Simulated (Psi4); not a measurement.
# Run report: SiBrCl, single-point calculation

- system: SiBrCl, SMILES Cl[Si]Br
- method: CCSD(T)/def2-TZVPP, RHF (Psi4 1.11)

The geometry comes from this level: own PBE0/def2-TZVP.

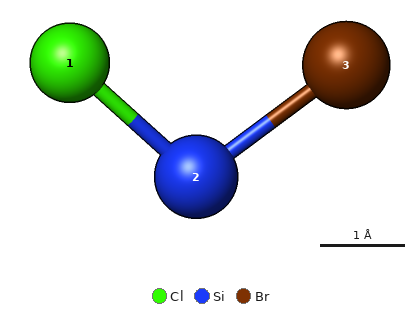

*The structure (ball-and-stick view, seen on its broad side; atoms are numbered from 1 in the order of the input).*

**Input file (brclsi.in)**
```
memory 3300 mb

molecule mol {
  0 1
  Cl     0.688630     1.438950     0.560050
  Si    -0.764660     0.301460    -0.391440
  Br     0.064950    -1.777740    -0.160360
  symmetry c1
}

set scf_type df
set num_frozen_docc 19
set cc_type df

E = energy("ccsd(t)/def2-TZVPP")
print_variables()
```

Machine: 2 threads of Intel Xeon @ 2.90GHz (Ice Lake), 64 GiB of memory available, shared host.

Command:
```bash
psi4 -i brclsi.in -o brclsi.out -n 2
```

**The program's output**
```
Psi4 1.11 release

    For method 'CCSD(T)', SCF Algorithm Type (re)set to DISK_DF.

   => Loading Basis Set <=

    Name: DEF2-TZVPP
    Role: ORBITAL
    Keyword: BASIS

         ---------------------------------------------------------
                                   SCF
                              RHF Reference
                        2 Threads,   3147 MiB Core
         ---------------------------------------------------------

  ==> Geometry <==

    Molecular point group: c1
    Full point group: Cs

    Geometry (in Angstrom), charge = 0, multiplicity = 1:

       Center              X                  Y                   Z               Mass
    ------------   -----------------  -----------------  -----------------  -----------------
         CL           0.841071736741     2.023711239455     0.000000000000    34.968852682000
         SI          -0.892293976782     0.880596263837    -0.000000000000    27.976926534650
         BR          -0.056357885336    -1.208885540228     0.000000000000    78.918337600000

  Running in c1 symmetry.

  Rotational constants: A =      0.42560  B =      0.05856  C =      0.05147 [cm^-1]
  Rotational constants: A =  12759.09390  B =   1755.45102  C =   1543.13928 [MHz]
  Nuclear repulsion =  269.726122992891135

  Charge       = 0
  Multiplicity = 1
  Electrons    = 66
  Nalpha       = 33
  Nbeta        = 33

  ==> Algorithm <==

  SCF Algorithm Type is DISK_DF.
  DIIS enabled.
  MOM disabled.
  Fractional occupation disabled.
  Guess Type is SAD.
  Energy threshold   = 1.00e-08
  Density threshold  = 1.00e-08
  Integral threshold = 1.00e-12

  ==> Primary Basis <==

  Basis Set: DEF2-TZVPP
    Blend: DEF2-TZVPP
    Number of shells: 44
    Number of basis functions: 132
    Number of Cartesian functions: 151
    Spherical Harmonics?: true
    Max angular momentum: 3

   => Loading Basis Set <=

    Name: (DEF2-TZVPP AUX)
    Role: JKFIT
    Keyword: DF_BASIS_SCF

  ==> Integral Setup <==

  ==> DiskDFJK: Density-Fitted J/K Matrices <==

    J tasked:                  Yes
    K tasked:                  Yes
    wK tasked:                  No
    Integrals threads:           2
    Memory [MiB]:             2360
    Algorithm:                Core
    Integral Cache:           SAVE
    Schwarz Cutoff:          1E-12
    Fitting Condition:       1E-10

   => Auxiliary Basis Set <=

  Basis Set: (DEF2-TZVPP AUX)
    Blend: DEF2-UNIVERSAL-JKFIT
    Number of shells: 136
    Number of basis functions: 522
    Number of Cartesian functions: 681
    Spherical Harmonics?: true
    Max angular momentum: 5

  Minimum eigenvalue in the overlap matrix is 5.5892641098E-03.
  Reciprocal condition number of the overlap matrix is 1.3444786390E-03.
    Using symmetric orthogonalization.

  ==> Pre-Iterations <==

  SCF Guess: Superposition of Atomic Densities via on-the-fly atomic UHF (no occupation information).

   -------------------------
    Irrep   Nso     Nmo
   -------------------------
     A        132     132
   -------------------------
    Total     132     132
   -------------------------

  ==> Iterations <==

                           Total Energy        Delta E     RMS |[F,P]|

   @DF-RHF iter SAD: -3318.79940984162067   -3.31880e+03   0.00000e+00
   @DF-RHF iter   1: -3320.69961930336240   -1.90021e+00   9.32678e-03 DIIS/ADIIS
   @DF-RHF iter   2: -3320.86005688219620   -1.60438e-01   5.36771e-03 DIIS/ADIIS
   @DF-RHF iter   3: -3320.93564408246584   -7.55872e-02   2.47565e-04 DIIS/ADIIS
   @DF-RHF iter   4: -3320.93624522608752   -6.01144e-04   7.15232e-05 DIIS
   @DF-RHF iter   5: -3320.93635666280989   -1.11437e-04   2.62467e-05 DIIS
   @DF-RHF iter   6: -3320.93637742698593   -2.07642e-05   8.49664e-06 DIIS
   @DF-RHF iter   7: -3320.93638014833323   -2.72135e-06   2.74324e-06 DIIS
   @DF-RHF iter   8: -3320.93638040521455   -2.56881e-07   7.22024e-07 DIIS
   @DF-RHF iter   9: -3320.93638042163866   -1.64241e-08   1.46895e-07 DIIS
   @DF-RHF iter  10: -3320.93638042210750   -4.68845e-10   3.65466e-08 DIIS
   @DF-RHF iter  11: -3320.93638042215525   -4.77485e-11   1.26809e-08 DIIS
   @DF-RHF iter  12: -3320.93638042215935   -4.09273e-12   4.00610e-09 DIIS
  Energy and wave function converged.

  ==> Post-Iterations <==

    Orbital Energies [Eh]
    ---------------------

    Doubly Occupied:

       1A   -490.024049     2A   -104.842318     3A    -68.879185
       4A    -65.167059     5A    -58.521631     6A    -58.521267
       7A    -58.520985     8A    -10.572054     9A     -9.840769
      10A     -8.038384    11A     -8.037634    12A     -8.037424
      13A     -7.450427    14A     -7.447961    15A     -7.446775
      16A     -6.219842    17A     -4.320726    18A     -4.320397
      19A     -4.319635    20A     -3.192131    21A     -3.191106
      22A     -3.189611    23A     -3.186701    24A     -3.186566
      25A     -1.113540    26A     -1.020018    27A     -0.662389
      28A     -0.528719    29A     -0.504167    30A     -0.497134
      31A     -0.438378    32A     -0.428275    33A     -0.367857

    Virtual:

      34A      0.005647    35A      0.105529    36A      0.122210
      37A      0.237020    38A      0.263784    39A      0.277141
      40A      0.279982    41A      0.294374    42A      0.323780
      43A      0.340307    44A      0.340328    45A      0.350844
      46A      0.387514    47A      0.396991    48A      0.446684
      49A      0.464484    50A      0.506007    51A      0.515521
      52A      0.521940    53A      0.598372    54A      0.612093
      55A      0.628396    56A      0.648525    57A      0.675863
      58A      0.743930    59A      0.769037    60A      0.777248
      61A      0.826778    62A      1.094352    63A      1.099756
      64A      1.113189    65A      1.119193    66A      1.129660
      67A      1.167703    68A      1.201656    69A      1.255552
      70A      1.291577    71A      1.318030    72A      1.324729
      73A      1.384747    74A      1.393606    75A      1.418307
      76A      1.480993    77A      1.565119    78A      1.598608
      79A      1.607369    80A      1.659205    81A      1.667069
      82A      1.747239    83A      1.808911    84A      1.809859
      85A      1.863260    86A      1.863776    87A      1.889550
      88A      1.893730    89A      1.912144    90A      2.025117
      91A      2.079631    92A      2.102266    93A      2.129196
      94A      2.154678    95A      2.179010    96A      2.200776
      97A      2.263271    98A      2.397550    99A      2.398700
     100A      2.400207   101A      2.456976   102A      2.511910
     103A      2.539711   104A      2.561878   105A      2.619793
     106A      2.736481   107A      2.800652   108A      3.113739
     109A      4.434534   110A      4.441894   111A      4.468226
     112A      4.480763   113A      4.511217   114A      4.723571
     115A      4.732460   116A      4.764542   117A      4.837108
     118A      5.238719   119A      6.534557   120A      6.667300
     121A      6.774344   122A      8.028299   123A      8.650366
     124A      8.658024   125A      8.740258   126A      8.758574
     127A      8.769785   128A     10.461703   129A     11.476526
     130A     11.501574   131A     11.956585   132A     25.599257

    Final Occupation by Irrep:
              A
    DOCC [    33 ]
    NA   [    33 ]
    NB   [    33 ]

  @DF-RHF Final Energy: -3320.93638042215935

   => Energetics <=

    Nuclear Repulsion Energy =            269.7261229928911348
    One-Electron Energy =               -5157.2547748848619449
    Two-Electron Energy =                1566.5922714698115215
    Total Energy =                      -3320.9363804221593455

Computation Completed

Properties will be evaluated at   0.000000,   0.000000,   0.000000 [a0]

Properties computed using the SCF density matrix

 Multipole Moments:

 ------------------------------------------------------------------------------------
     Multipole            Electronic (a.u.)      Nuclear  (a.u.)        Total (a.u.)
 ------------------------------------------------------------------------------------

 L = 1.  Multiply by 2.5417464519 to convert [e a0] to [Debye]
 Dipole X            :         -0.0795717           -0.3144923           -0.3940639
 Dipole Y            :         -8.1594977            8.3534301            0.1939324
 Dipole Z            :          0.0000000           -0.0000000            0.0000000
 Magnitude           :                                                    0.4391995

 ------------------------------------------------------------------------------------

	total time  =          2 seconds =       0.03 minutes
  Constructing Basis Sets for FNOCC...

   => Loading Basis Set <=

    Name: (DEF2-TZVPP AUX)
    Role: JKFIT
    Keyword: DF_BASIS_SCF

   => Loading Basis Set <=

    Name: (DEF2-TZVPP AUX)
    Role: RIFIT
    Keyword: DF_BASIS_CC

        *******************************************************
        *                                                     *
        *                       DF-CCSD                       *
        *                 Density-fitted CCSD                 *
        *                                                     *
        *                                                     *
        *******************************************************

  ==> 3-index integrals <==

 => Primary Basis Set <=

  Basis Set: DEF2-TZVPP
    Blend: DEF2-TZVPP
    Number of shells: 44
    Number of basis functions: 132
    Number of Cartesian functions: 151
    Spherical Harmonics?: true
    Max angular momentum: 3

 => Auxiliary Basis Set <=

  Basis Set: (DEF2-TZVPP AUX)
    Blend: DEF2-TZVPP-RI
    Number of shells: 103
    Number of basis functions: 405
    Number of Cartesian functions: 530
    Spherical Harmonics?: true
    Max angular momentum: 5

  DFTensor Memory: Qso construction needs 0.106 GiB; user supplied 2.920 GiB.
    Number of auxiliary functions:         405

  ==> Memory <==

        Total memory available:              3.073 [GiB]
        CCSD memory requirements:            0.155 [GiB]
            3-index integrals:               0.043 [GiB]
            CCSD intermediates:              0.112 [GiB]
        (T) algorithm:                       0.031 [GiB] (low-memory)

  ==> Input parameters <==

        Freeze core orbitals?                 yes
        Use frozen natural orbitals?           no
        r_convergence:                  1.000e-07
        e_convergence:                  1.000e-06
        Number of DIIS vectors:                 8
        Number of frozen core orbitals:        19
        Number of active occupied orbitals:    14
        Number of active virtual orbitals:     99
        Number of frozen virtual orbitals:      0

  Begin singles and doubles coupled cluster iterations

   Iter  DIIS          Energy       d(Energy)          |d(T)|     time
      0   0 1   -0.5581029129   -0.5581029129    0.3825462336        0
      1   1 1   -0.5711379587   -0.0130350458    0.0744397659        2
      2   2 1   -0.5845045821   -0.0133666234    0.0264019416        1
      3   3 1   -0.5880006576   -0.0034960755    0.0127490450        1
      4   4 1   -0.5873922877    0.0006083699    0.0036233210        2
      5   5 1   -0.5874824585   -0.0000901708    0.0013563883        1
      6   6 1   -0.5874874800   -0.0000050215    0.0004517204        1
      7   7 1   -0.5874763763    0.0000111037    0.0001556777        2
      8   8 1   -0.5874795113   -0.0000031349    0.0000561004        1
      9   8 2   -0.5874797436   -0.0000002323    0.0000203941        2
     10   8 3   -0.5874789542    0.0000007894    0.0000072725        1
     11   8 4   -0.5874792729   -0.0000003186    0.0000032685        1
     12   8 5   -0.5874792282    0.0000000446    0.0000011109        2
     13   8 6   -0.5874792794   -0.0000000512    0.0000004614        1
     14   8 7   -0.5874792902   -0.0000000107    0.0000001700        2
     15   8 8   -0.5874792874    0.0000000028    0.0000000678        1

  CCSD iterations converged!

        T1 diagnostic:                        0.011175033593
        D1 diagnostic:                        0.039371734938

        OS MP2 correlation energy:           -0.403266554628
        SS MP2 correlation energy:           -0.154836358228
        MP2 correlation energy:              -0.558102912856
      * MP2 total energy:                 -3321.494483335016

        OS CCSD correlation energy:          -0.443578525171
        SS CCSD correlation energy:          -0.143900762200
        CCSD correlation energy:             -0.587479287372
      * CCSD total energy:                -3321.523859709531

  Total time for CCSD iterations:      56.68 s (user)
                                        2.78 s (system)
                                          21 s (total)

  Time per iteration:                   3.78 s (user)
                                        0.19 s (system)
                                        1.40 s (total)

	total time  =         22 seconds =       0.37 minutes

        *******************************************************
        *                                                     *
        *                      CCSD(T)                        *
        *                                                     *
        *******************************************************

        Using low-memory algorithm.

        num_threads:                      2
        available memory:        3147.13 mb
        memory requirements:       31.60 mb

        Number of abc combinations: 166650

        Computing (T) correction...

        % complete  total time
              10.0         2 s
              20.0         4 s
              30.0         6 s
              40.0         8 s
              50.0        10 s
              60.0        12 s
              70.0        14 s
              80.0        16 s
              90.0        18 s

        (T) energy                            -0.025135962726

        CCSD(T) correlation energy            -0.612615250098
      * CCSD(T) total energy               -3321.548995672257

	total time  =         20 seconds =       0.33 minutes

	total time  =         20 seconds =       0.33 minutes

  Variable Map:
  ----------------------------------------------------------------------------
  "(T) CORRECTION ENERGY"                 =>      -0.025135962726
  "CC D1 DIAGNOSTIC"                      =>       0.039371734938
  "CC T1 DIAGNOSTIC"                      =>       0.011175033593
  "CCSD CORRELATION ENERGY"               =>      -0.587479287372
  "CCSD DOUBLES ENERGY"                   =>      -0.587479287372
  "CCSD ITERATIONS"                       =>      16.000000000000
  "CCSD OPPOSITE-SPIN CORRELATION ENERGY" =>      -0.443578525171
  "CCSD SAME-SPIN CORRELATION ENERGY"     =>      -0.143900762200
  "CCSD SINGLES ENERGY"                   =>       0.000000000000
  "CCSD TOTAL ENERGY"                     =>   -3321.523859709531
  "CCSD(T) CORRELATION ENERGY"            =>      -0.612615250098
  "CCSD(T) TOTAL ENERGY"                  =>   -3321.548995672257
  "CURRENT CORRELATION ENERGY"            =>      -0.612615250098
  "CURRENT ENERGY"                        =>   -3321.548995672257
  "CURRENT REFERENCE ENERGY"              =>   -3320.936380422159
  "DD SOLVATION ENERGY"                   =>       0.000000000000
  "HF KINETIC ENERGY"                     =>    3320.894265012691
  "HF POTENTIAL ENERGY"                   =>   -6641.830645434851
  "HF TOTAL ENERGY"                       =>   -3320.936380422159
  "HF VIRIAL RATIO"                       =>       2.000012681948
  "MP2 CORRELATION ENERGY"                =>      -0.558102912856
  "MP2 DOUBLES ENERGY"                    =>      -0.558102912856
  "MP2 OPPOSITE-SPIN CORRELATION ENERGY"  =>      -0.403266554628
  "MP2 SAME-SPIN CORRELATION ENERGY"      =>      -0.154836358228
  "MP2 SINGLES ENERGY"                    =>       0.000000000000
  "MP2 TOTAL ENERGY"                      =>   -3321.494483335016
  "NAUX (CC)"                             =>     405.000000000000
  "NAUX (SCF)"                            =>     522.000000000000
  "NUCLEAR REPULSION ENERGY"              =>     269.726122992891
  "ONE-ELECTRON ENERGY"                   =>   -5157.254774884862
  "PCM POLARIZATION ENERGY"               =>       0.000000000000
  "PE ENERGY"                             =>       0.000000000000
  "SCF ITERATION ENERGY"                  =>   -3320.936380422159
  "SCF ITERATIONS"                        =>      12.000000000000
  "SCF TOTAL ENERGY"                      =>   -3320.936380422159
  "TWO-ELECTRON ENERGY"                   =>    1566.592271469812

  Array Variable Map:
  ----------------------------------------------------------------------------
  "CC ALPHA-ALPHA PAIR ENERGIES"          =>       0.000000000000 ... -0.000000000000 14 by 14
  "CC ALPHA-BETA PAIR ENERGIES"           =>      -0.003094673187 ... -0.020358612582 14 by 14
  "CC SINGLET PAIR ENERGIES"              =>      -0.003094673187 ... -0.020358612582 14 by 14
  "CC TRIPLET PAIR ENERGIES"              =>       0.000000000000 ... -0.000000000000 14 by 14
  "CCSD ALPHA-ALPHA PAIR ENERGIES"        =>       0.000000000000 ... -0.000000000000 14 by 14
  "CCSD ALPHA-BETA PAIR ENERGIES"         =>      -0.003094673187 ... -0.020358612582 14 by 14
  "CCSD SINGLET PAIR ENERGIES"            =>      -0.003094673187 ... -0.020358612582 14 by 14
  "CCSD TRIPLET PAIR ENERGIES"            =>       0.000000000000 ... -0.000000000000 14 by 14
  "CURRENT DIPOLE"                        =>      -0.394063936049 ... 0.000000001871 1 by 3
  "MP2 ALPHA-ALPHA PAIR ENERGIES"         =>       0.000000000000 ... 0.000000000000 14 by 14
  "MP2 ALPHA-BETA PAIR ENERGIES"          =>      -0.003139240459 ... -0.015905395730 14 by 14
  "MP2 SINGLET PAIR ENERGIES"             =>      -0.003139240459 ... -0.015905395730 14 by 14
  "MP2 TRIPLET PAIR ENERGIES"             =>       0.000000000000 ... 0.000000000000 14 by 14
  "SCF DIPOLE"                            =>      -0.394063936049 ... 0.000000001871 1 by 3
  "SCF TOTAL ENERGIES"                    =>   -3318.799409841621 ... -3320.936380422159 1 by 13

    Psi4 run time: 0:00:43.64
```

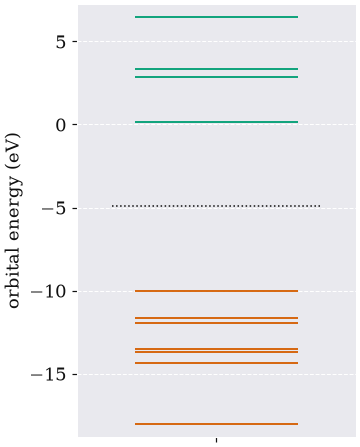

*Orbital energies near the frontier (SCF reference); the dotted line parts filled from empty levels, and levels within 0.02 eV of each other stand side by side.*

Highest filled −10.01 eV, lowest empty 0.15 eV, 10.16 eV apart.

**Results in brief**

| quantity | value |
| --- | --- |
| outcome | converged |
| total energy | −3321.548996 hartree |
| SCF energy | −3320.936380 hartree |
| MP2 energy | −3321.494483 hartree |
| CCSD energy | −3321.523860 hartree |
| correlation energy | −0.612615 hartree |
| (T) correction | −0.025136 hartree |
| basis functions | 132 |
| T1 diagnostic | 0.011 |
| HOMO of the SCF reference | −10.01 eV |
| LUMO of the SCF reference | 0.15 eV |
| wall time | 45 s (CPU time 2.3 min) |
| peak memory | 0.36 GiB |
